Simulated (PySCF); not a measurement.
## A study: C5H5N, SMILES `c1ccncc1`

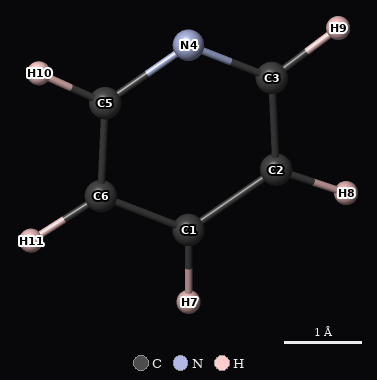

The molecule, with its atoms numbered as below. No frequency check shows the geometry to be a minimum.

Coordinates in Å:

```
C1      -0.0024    1.3736    0.0000
C2      -1.1932    0.6649    0.0000
C3      -1.1321   -0.7208    0.0000
N4       0.0025   -1.3989    0.0000
C5       1.1345   -0.7170    0.0000
C6       1.1909    0.6689    0.0000
H7      -0.0043    2.4544    0.0000
H8      -2.1449    1.1736    0.0000
H9      -2.0334   -1.3205    0.0000
H10      2.0379   -1.3136    0.0000
H11      2.1409    1.1809    0.0000
```

## 1. Bonding charge

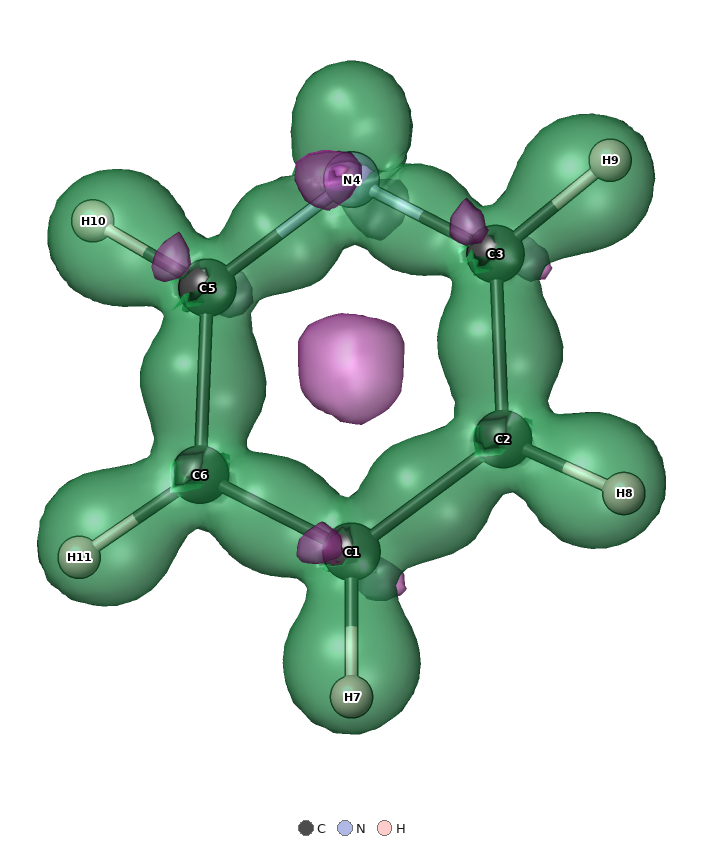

Deformation density (molecule less spherical, spin-averaged free atoms at the same positions), surfaces at ±0.15 e/Å³; green: gain, purple: loss.

Computed with PySCF, CAM-B3LYP/def2-SVPD, geometry: GFN2-xTB.

How much density has each bond gained at its critical point, relative to the free atoms?

Answer. C3–H9 and C5–H10: +0.78 e/Å³ at the bond critical point (bond length 1.08 Å). C1–H7: +0.75 e/Å³ at the bond critical point (bond length 1.08 Å). C2–H8 and C6–H11: +0.74 e/Å³ at the bond critical point (bond length 1.08 Å). C5–C6 and C2–C3: +0.66 e/Å³ at the bond critical point (bond length 1.39 Å). C1–C2 and C1–C6: +0.65 e/Å³ at the bond critical point (bond length 1.39 Å). N4–C5 and C3–N4: +0.56 e/Å³ at the bond critical point (bond length 1.32 Å). In all, 2.7 electrons gather in the regions of gain relative to the promolecule.

## 2. Bond critical points

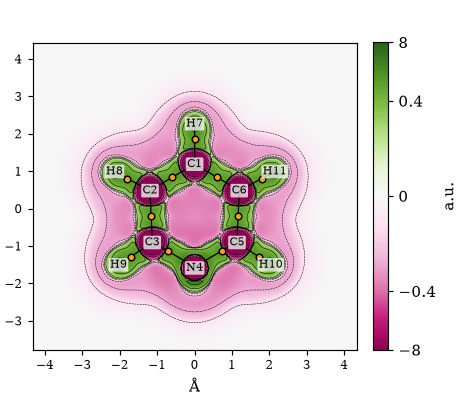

Negative Laplacian of the density (−∇²ρ) in the molecular plane (green positive, pink negative, colour scale in a.u., logarithmic beyond ±0.04), with bond paths and bond critical points (dots).

Sort the bonds in the plane by the sign of ∇²ρ at their critical points.

Answer. Concentrated (∇²ρ < 0): N4–C5 and C3–N4 (−1.08 a.u.); C5–C6 and C2–C3 (−0.83 a.u.); C1–C2 and C1–C6 (−0.82 a.u.); C3–H9 and C5–H10 (−1.14 a.u.); C1–H7 (−1.11 a.u.); C2–H8 and C6–H11 (−1.10 a.u.). At none is it depleted.

Where along N4–C5 does the critical point lie?

Answer. 0.85 Å from N4 and 0.47 Å from C5.

## 3. Electrostatic potential

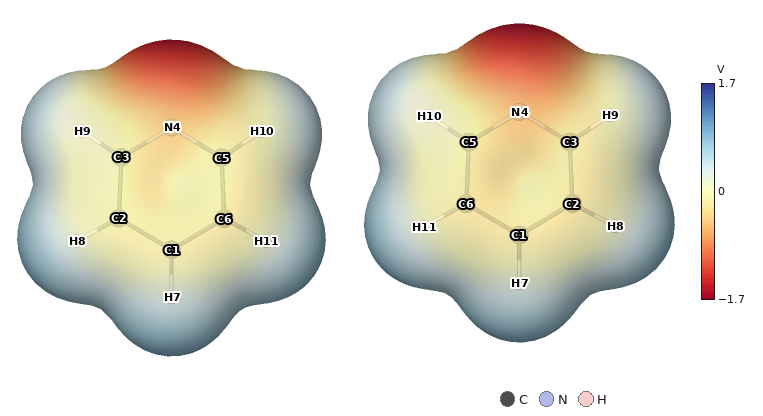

Electrostatic potential on the surface of electron density 0.001 a.u. (back view left, front view right).

Where are the extremes of the potential on the surface?

Answer. Highest: 0.90 V, 1.3 Å from H7. Further maxima include 0.55 V, 1.3 Å from H9. Lowest: −1.60 V, 2.0 Å from N4. The surface is sampled at points, so like sites can differ by a few per cent and only the strongest of them is named.

## 4. Localised orbitals

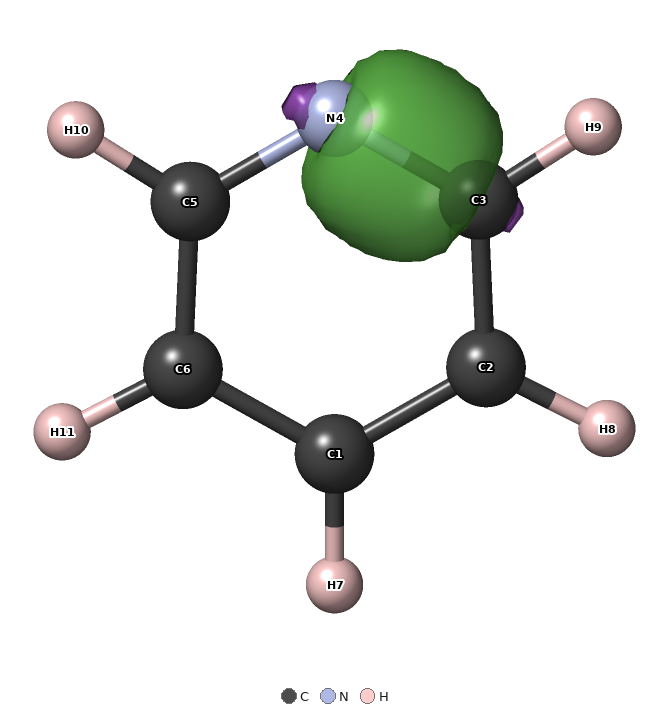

Pipek–Mezey orbitals, occupied; each surface holds about 80 % of the orbital's density. Energies are diagonal elements of the Fock matrix.

PySCF calculation, B3LYP/def2-TZVP, gas phase; geometry: GFN2-xTB.

What does this orbital represent?

Answer. σ bond N4–C3 (N4 55 %, C3 44 %; −19.5 eV).

How do all the valence pairs divide up?

Answer. 15 pairs: 11 σ bonds, 3 delocalised π orbitals and 1 lone pair.

## 5. Magnetic shielding

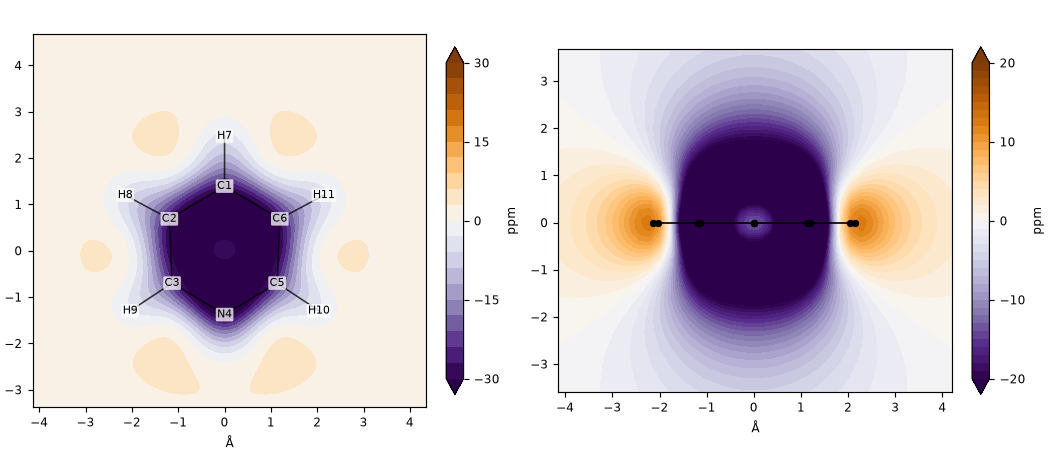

NICSzz (the component normal to the ring) 1.0 Å above the plane of the 6-membered ring C1/C2/C3/N4/C5/C6 (left) and NICSzz (the component normal to the ring) in a plane perpendicular to the same ring (right); GIAO shieldings; atoms are projected onto the map; negative values mean shielding.

PySCF calculation, PBE0/6-311G**, gas phase; geometry: GFN2-xTB.

Classify the ring and give its NICS values.

Answer. It is strongly diatropic (aromatic): NICS(0) = −7.5, NICS(1) = −11.1, NICS(1)zz = −29.4 ppm.

What absolute proton shieldings does the same calculation give?

Answer. From 23.0 ppm (H9 and H10) to 24.6 ppm (H8 and H11).

## 6. The π system

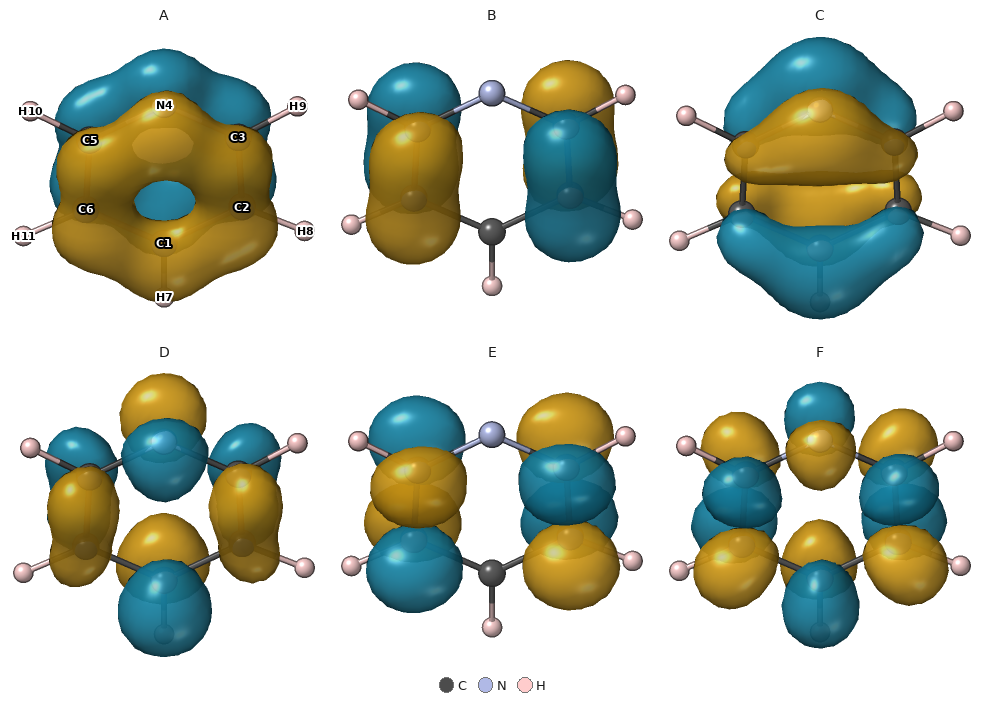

Natural orbitals of the π active space, CASSCF(6,6), singlet state, in order of falling occupation.

PySCF calculation, def2-SVP basis, gas phase; geometry: GFN2-xTB.

What are the natural occupation numbers?

Answer. A 1.96, B 1.90, C 1.90, D 0.10, E 0.10, F 0.04.

How multiconfigurational is the state?

Answer. The leading determinant weighs 0.89; the effective number of unpaired electrons, Σ n²(2−n)², is 0.15; the most occupied of the weakly occupied orbitals holds 0.10 e, as in an ordinary closed-shell π system. The active space lowers the energy by 2.06 eV against Hartree–Fock.

Where does the lowest triplet lie relative to the singlet, at this geometry and within this active space?

Answer. 4.63 eV above it by strongly contracted NEVPT2 (+4.08 eV by CASSCF); a small basis tends to put such gaps a few tenths of an eV too high. This is a vertical energy for π states alone; a state that uses lone pairs or σ orbitals may lie lower.

## 7. Stretching a bond

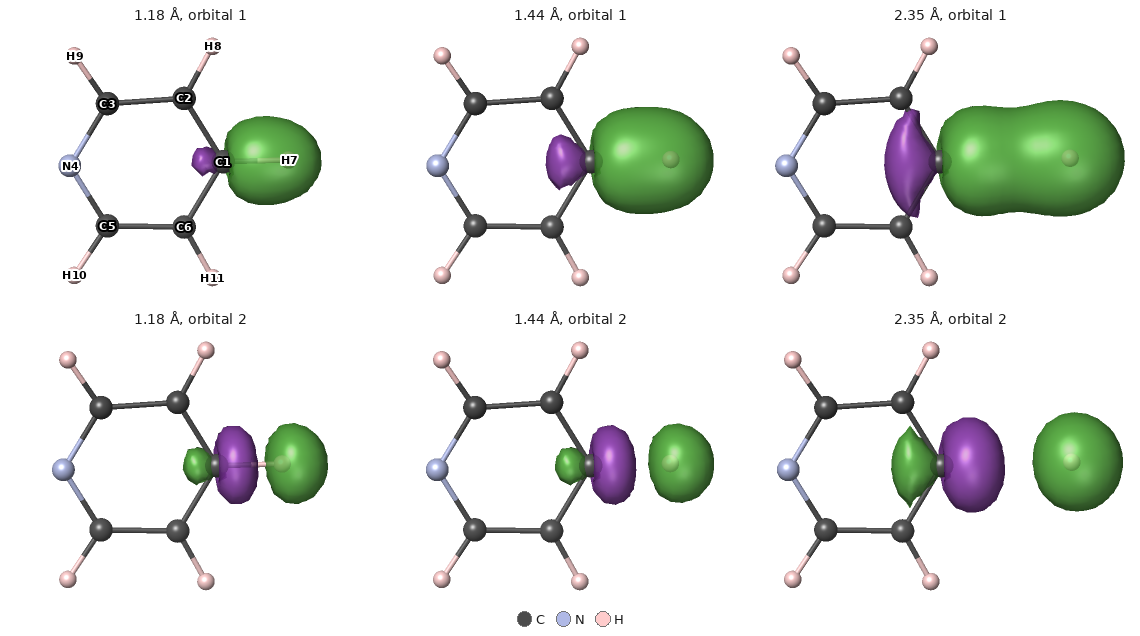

Rigid stretch of the C1–H7 bond. The two CASSCF(2,2) natural orbitals nearest half filling (orbital 1 the more occupied).

Method: def2-SVP basis; geometry: GFN2-xTB; program: PySCF.

How do the occupations change along the stretch?

Answer. 1.18 Å: 1.98 and 0.02; 1.44 Å: 1.95 and 0.05; 2.35 Å: 1.61 and 0.39. At the longest distance computed (3.00 Å) they are 1.28 and 0.72, and the effective number of unpaired electrons is 1.7.

UHF's ⟨S²⟩ passes 1 along the scan (up to 1.58), so it also polarises electrons outside the stretched bond; its energy lowering isn't due to that bond alone.

UHF already breaks spin symmetry near equilibrium here (⟨S²⟩ = 0.39 at 1.07 Å), for reasons apart from this bond.

How much energy does the stretch cost?

Answer. By CASSCF, 4.6 eV from the lowest point of the scan (1.07 Å) to 3.00 Å; RHF gives 7.8 eV from its own lowest point. The fragments aren't relaxed and dynamic correlation is missing, so this isn't a bond dissociation energy.

Timing: 5 timed runs behind this (inputs of 11 atoms) took 14 s to 3.8 min of wall time each (median 19 s), on one thread of Intel Xeon Platinum 8488C (Sapphire Rapids). The hosts were shared with other jobs, which can slow a run.
